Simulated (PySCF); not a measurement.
**C3H11B2N: a tour of settings**

Aim: see how C3H11B2N (`BNBCCC`) answers to the choice of functional, basis, grid and SCF options, and what happens with inputs that are wrong on purpose.

The runs use PySCF 2.14.0, with density-fitted response routines of our own; the level of theory stands in each step. All values are computed, except where a source is named. Atoms count from 0, in the outputs and in this text.

## (1) The starting structure

17 atoms, charge 0, multiplicity 1; geometry from: GFN2-xTB.

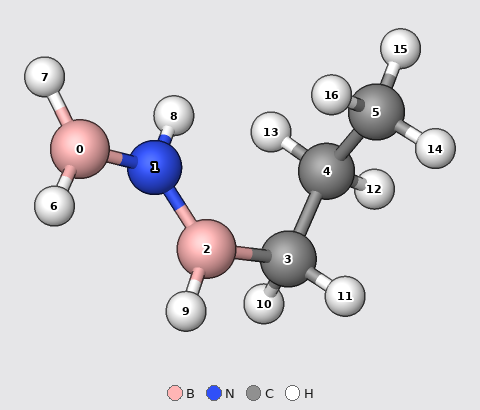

As it starts; boron pink, nitrogen blue, carbon grey, hydrogen white, atoms numbered; sticks join atoms by distance.

## (2) NMR shieldings: PBE0/pcSseg-1

The job: settings as JSON, then the geometry in Å.

```
{"job": {"kind": "nmr", "xc": "PBE0", "basis": "pcSseg-1"}, "charge": 0, "multiplicity": 1}
B      2.781047     0.328049     0.887227
N      1.457673    -0.024885     0.571921
B      0.967131    -0.655867    -0.593677
C     -0.568983    -1.011793    -0.778759
C     -1.575871    -0.343286     0.163574
C     -1.683918     1.155561    -0.096193
H      3.630817     0.095747     0.118854
H      3.007683     0.850012     1.912854
H      0.762069     0.201168     1.271590
H      1.737194    -0.954812    -1.425127
H     -0.658952    -2.098124    -0.665043
H     -0.876640    -0.810393    -1.808652
H     -2.562214    -0.795291     0.026552
H     -1.287926    -0.518520     1.203936
H     -2.053854     1.336671    -1.103349
H     -2.369946     1.621692     0.608320
H     -0.712306     1.636102    -0.005016
```

Method: GIAO PBE0/pcSseg-1 NMR shielding, non-relativistic, gas phase.

Started as:

```sh
$ OMP_NUM_THREADS=1 python probes_run.py task.json out
```

The driver reads the jobs from task.json and runs them one after another.

The log of the run:

```text
coarse grid: 13312 points
cycle   1  E = -225.0509882881  dE =  3.523e-01  |g| = 4.477e-01  |ddm| = 3.344e+00
cycle   2  E = -225.0405901106  dE =  1.040e-02  |g| = 5.144e-01  |ddm| = 7.753e-01
cycle   3  E = -225.1039462878  dE = -6.336e-02  |g| = 6.370e-02  |ddm| = 4.158e-01
cycle   4  E = -225.1047792028  dE = -8.329e-04  |g| = 2.465e-02  |ddm| = 5.981e-02
cycle   5  E = -225.1049023217  dE = -1.231e-04  |g| = 7.197e-03  |ddm| = 1.883e-02
cycle   6  E = -225.1049143654  dE = -1.204e-05  |g| = 1.179e-03  |ddm| = 6.823e-03
cycle   7  E = -225.1049147029  dE = -3.375e-07  |g| = 3.081e-04  |ddm| = 1.149e-03
final grid: 126128 points
cycle   8  E = -225.1359635032  dE = -5.750e-05  |g| = 9.417e-03  |ddm| = 3.497e-02
cycle   9  E = -225.1359529480  dE =  1.056e-05  |g| = 1.177e-02  |ddm| = 1.581e-02
cycle  10  E = -225.1359850770  dE = -3.213e-05  |g| = 1.150e-03  |ddm| = 8.401e-03
cycle  11  E = -225.1359853697  dE = -2.926e-07  |g| = 2.784e-04  |ddm| = 8.841e-04
cycle  12  E = -225.1359853858  dE = -1.614e-08  |g| = 7.587e-05  |ddm| = 2.505e-04
cycle  13  E = -225.1359853873  dE = -1.456e-09  |g| = 1.534e-05  |ddm| = 7.857e-05
cycle  14  E = -225.1359853873  dE = -5.548e-11  |g| = 4.239e-06  |ddm| = 1.583e-05
converged SCF energy = -225.1359853873

GIAO shielding tensors (ppm)
atom      isotropic    diamagn.    paramagn.     s11        s22        s33       span
  0 B       49.731     193.383    -143.652      5.925     25.747    117.522    111.597
  1 N       79.435     323.930    -244.496    -83.711     69.653    252.362    336.072
  2 B       43.879     193.215    -149.335    -11.762     34.885    108.515    120.277
  3 C      159.102     252.243     -93.141    134.057    162.948    180.301     46.244
  4 C      166.510     248.573     -82.063    159.891    165.537    174.102     14.211
  5 C      168.964     248.955     -79.992    155.429    164.585    186.877     31.448
  6 H       26.182      29.494      -3.312     23.863     26.791     27.892      4.030
  7 H       26.160      28.999      -2.839     24.034     26.625     27.822      3.788
  8 H       24.104      34.698     -10.594     20.485     23.110     28.716      8.231
  9 H       25.843      30.993      -5.149     23.666     25.571     28.293      4.627
 10 H       30.390      30.912      -0.522     25.707     28.405     37.057     11.349
 11 H       30.266      31.987      -1.720     26.047     29.313     35.439      9.392
 12 H       30.016      30.365      -0.349     24.901     28.607     36.539     11.638
 13 H       30.177      32.918      -2.742     27.099     28.222     35.208      8.109
 14 H       30.914      30.556       0.359     26.964     28.771     37.009     10.045
 15 H       30.531      29.590       0.941     26.241     27.456     37.895     11.654
 16 H       30.800      32.451      -1.651     25.954     31.165     35.282      9.328
```

It took 23 s on 1 thread of Arm Neoverse V1, shared host; peak memory 0.71 GiB.

Shifts follow as δ = σ(reference) − σ, with reference shieldings (ppm) from runs at the same level and on the same kind of geometry: ¹H TMS 31.72, ¹³C TMS 186.9, ¹⁵N NH3 267.7, ¹¹B BF3·OEt2 100.1. The references are single molecules in the gas phase, so shifts against H2O, NH3, PH3, H3PO4 or CFCl3 are not on the usual liquid scales and can be off by tens of ppm. Atoms listed in one row are averaged.

```
        atoms                           environment  σ (ppm)  δ (ppm)  δ scaled to CDCl3
           C3                   sp3 CH2 bonded to B    159.1     27.8               25.2
           C4                               sp3 CH2    166.5     20.4               18.0
           C5                         methyl carbon    169.0     18.0               15.6
           H8  hydrogen on a nitrogen bonded to 2 B    24.10     7.61                  –
           H9    hydrogen on a boron bonded to C, N    25.84     5.87                  –
       H6, H7       hydrogen on a boron bonded to N    26.17     5.55                  –
     H12, H13                hydrogen on an sp3 CH2    30.10     1.62               1.63
     H10, H11    hydrogen on an sp3 CH2 bonded to B    30.33     1.39               1.41
H14, H15, H16           hydrogen on a methyl carbon    30.75     0.97               1.02
           B2               boron bonded to C, N, H     43.9     56.2                  –
           B0                boron bonded to N, 2 H     49.7     50.3                  –
           N1             nitrogen bonded to 2 B, H     79.4    188.3                  –
```

The scaled column applies a straight-line fit of computed shieldings to shifts measured in CDCl3 (root-mean-square error 0.16 ppm for H, 1.9 ppm for C).

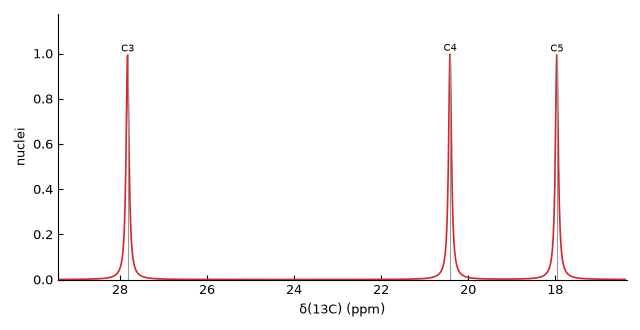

¹³C lines at the computed shifts, without couplings. Lines are broadened to a width of 0.08 ppm (Lorentzian).

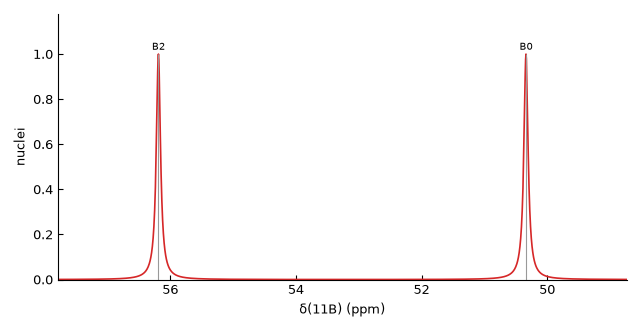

¹¹B lines at the computed shifts, without couplings. Lines are broadened to a width of 0.08 ppm (Lorentzian).

The run also stored atomic charges by several schemes (e):

```
atoms  Mulliken    IAO  Hirshfeld  ESP fit
   B0      0.15   0.05       0.14     0.26
   N1     -0.50  -0.41      -0.20    -0.44
   B2      0.36   0.19       0.18     0.43
   C3     -0.46  -0.41      -0.14    -0.52
   C4     -0.28  -0.24      -0.07     0.29
   C5     -0.29  -0.42      -0.12    -0.38
```

Mulliken charges:

B0 0.15; N1 -0.50; B2 0.36; C3 -0.46; C4 -0.28; C5 -0.29; H6 -0.02; H7 -0.01; H8 0.22; H9 0.01; H10 0.14; H11 0.13; H12 0.12; H13 0.10; H14 0.11; H15 0.12; H16 0.10

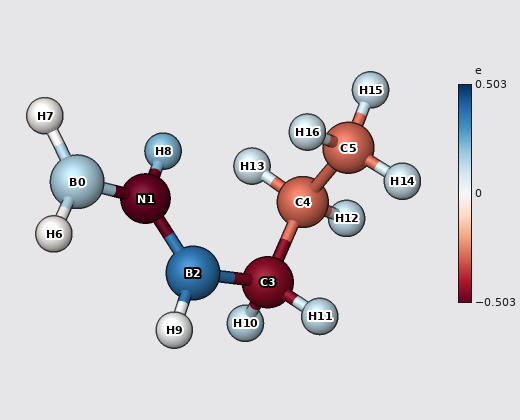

Mulliken charges, as colours on the atoms.

Mayer bond orders: B0–N1 1.25, N1–B2 1.18, B2–C3 0.99, C3–C4 1.05, C4–C5 1.05.

The fields below are evaluated on a grid from the run's orbitals.

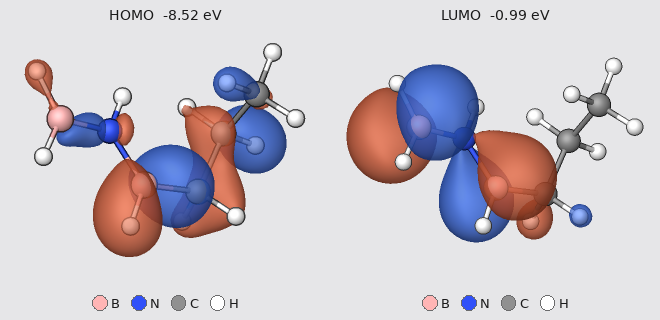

PBE0/pcSseg-1 orbitals near the gap, drawn at the value that encloses 70 % of each; the two colours are the two signs.

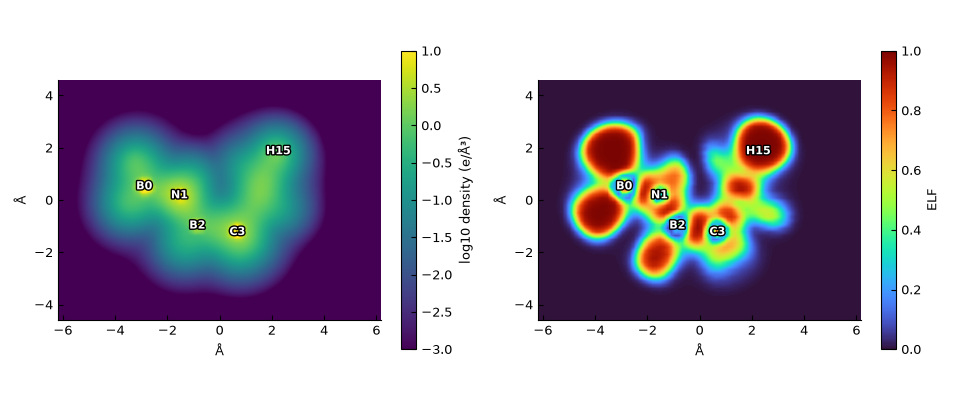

Density (left) and ELF (right) in a plane through or near 5 of the atoms.

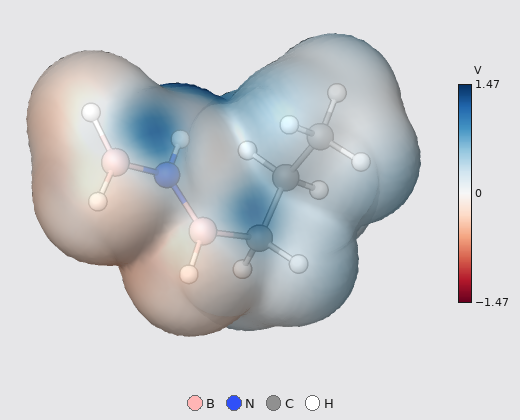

Electrostatic potential on the surface of density 0.002 e/bohr³; red is low, blue high. It runs from -0.43 to 1.47 V.

## (3) Ultraviolet spectrum: PBE0/def2-SVPD

Settings changed since step 2:

```diff
@@ -1,2 +1,2 @@
-{"job": {"kind": "nmr", "xc": "PBE0", "basis": "pcSseg-1"}, "charge": 0, "multiplicity": 1}
+{"job": {"kind": "uv", "xc": "PBE0", "basis": "def2-SVPD", "nstates": 6, "ntriplets": 2}, "charge": 0, "multiplicity": 1}
 B      2.781047     0.328049     0.887227
```

Method: TDDFT PBE0/def2-SVPD, vertical, gas phase, core orbitals frozen in the response.

The log of the run:

```text
coarse grid: 13312 points
cycle   1  E = -224.9312879003  dE =  3.020e-01  |g| = 4.353e-01  |ddm| = 6.751e+00
cycle   2  E = -224.9207379500  dE =  1.055e-02  |g| = 5.004e-01  |ddm| = 1.709e+00
cycle   3  E = -224.9822342532  dE = -6.150e-02  |g| = 6.275e-02  |ddm| = 6.110e-01
cycle   4  E = -224.9830814163  dE = -8.472e-04  |g| = 2.466e-02  |ddm| = 1.540e-01
cycle   5  E = -224.9832121821  dE = -1.308e-04  |g| = 7.056e-03  |ddm| = 3.521e-02
cycle   6  E = -224.9832243317  dE = -1.215e-05  |g| = 1.199e-03  |ddm| = 1.552e-02
cycle   7  E = -224.9832246893  dE = -3.576e-07  |g| = 3.026e-04  |ddm| = 2.479e-03
final grid: 126128 points
cycle   8  E = -225.0139115851  dE = -6.990e-05  |g| = 9.024e-03  |ddm| = 2.312e-01
cycle   9  E = -225.0139021261  dE =  9.459e-06  |g| = 1.116e-02  |ddm| = 3.208e-02
cycle  10  E = -225.0139319448  dE = -2.982e-05  |g| = 1.132e-03  |ddm| = 1.231e-02
cycle  11  E = -225.0139322378  dE = -2.930e-07  |g| = 2.844e-04  |ddm| = 2.266e-03
cycle  12  E = -225.0139322552  dE = -1.740e-08  |g| = 9.109e-05  |ddm| = 5.192e-04
cycle  13  E = -225.0139322573  dE = -2.133e-09  |g| = 1.722e-05  |ddm| = 2.649e-04
cycle  14  E = -225.0139322574  dE = -7.287e-11  |g| = 4.148e-06  |ddm| = 3.790e-05
converged SCF energy = -225.0139322574

Static polarisability (au): isotropic 73.292, principal 60.722 72.145 87.010

Singlet excitations
state   eV       nm        f      main configurations
  1   6.0163    206.1   0.00174   H->L 0.94
  2   6.3779    194.4   0.00093   H-1->L 0.82, H-3->L 0.11
  3   7.1583    173.2   0.07534   H-2->L 0.55, H-3->L 0.27, H-1->L 0.12
  4   7.2700    170.5   0.27931   H-3->L 0.54, H-2->L 0.38
  5   7.7359    160.3   0.01511   H-4->L 0.91
  6   7.7968    159.0   0.00171   H->L+2 0.54, H->L+1 0.35

Triplet excitations (Tamm-Dancoff, eV): 5.5483 5.7931
```

It took 32 s on 1 thread of Arm Neoverse V1, shared host; peak memory 0.84 GiB.

Frontier orbitals and where they lie:

```
orbital     eV                      atoms
 HOMO−3  -9.47  B0 16 %, C4 14 %, C3 13 %
 HOMO−2  -9.32  N1 35 %, B0 12 %, C3 11 %
 HOMO−1  -9.07  B0 21 %, H7 12 %, H6 11 %
   HOMO  -8.50  B2 24 %, C3 24 %, C4 13 %
   LUMO  -1.01  B0 36 %, B2 22 %, N1 16 %
 LUMO+1   0.47  B0 20 %, B2 16 %, C5 11 %
 LUMO+2   0.71  B2 26 %, N1 20 %, B0 19 %
```

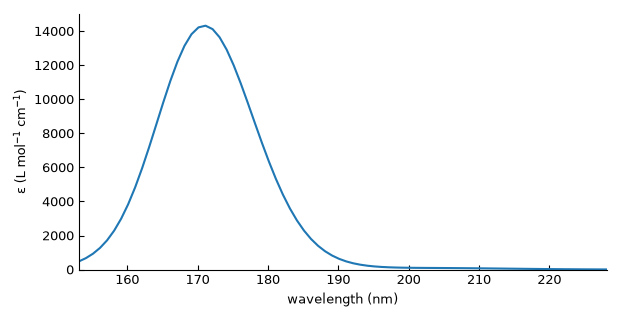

Absorption spectrum: each of the 6 states is a Gaussian band of 0.4 eV half-width at 1/e. Beyond the last state computed it falls off for lack of states.

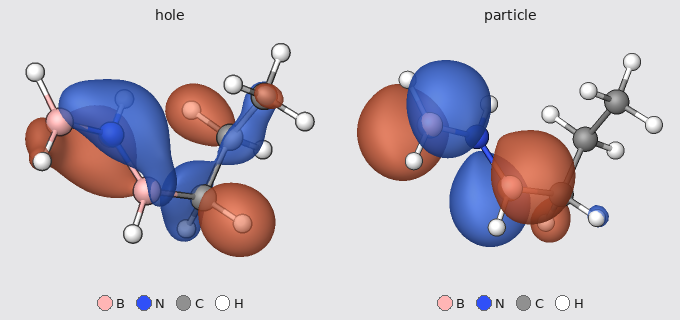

Leading natural transition orbitals of singlet state 4: the electron leaves the hole (left) for the particle orbital (right).

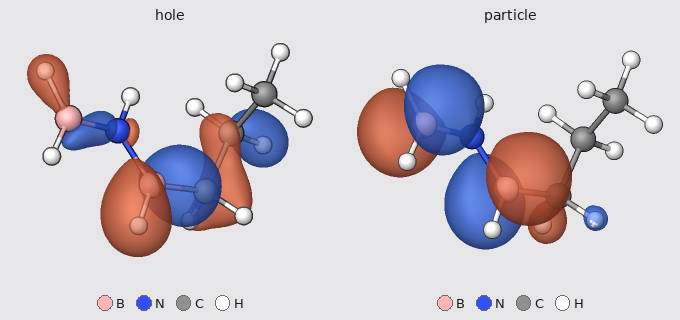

Leading natural transition orbitals of singlet state 1: the electron leaves the hole (left) for the particle orbital (right).

Further results of this job:

```
           property  computed
  dipole moment (D)      1.61
polarisability (Å³)     10.86
 HOMO–LUMO gap (eV)      7.49
      −ε(HOMO) (eV)      8.50
```

[end of part 1 of 2]
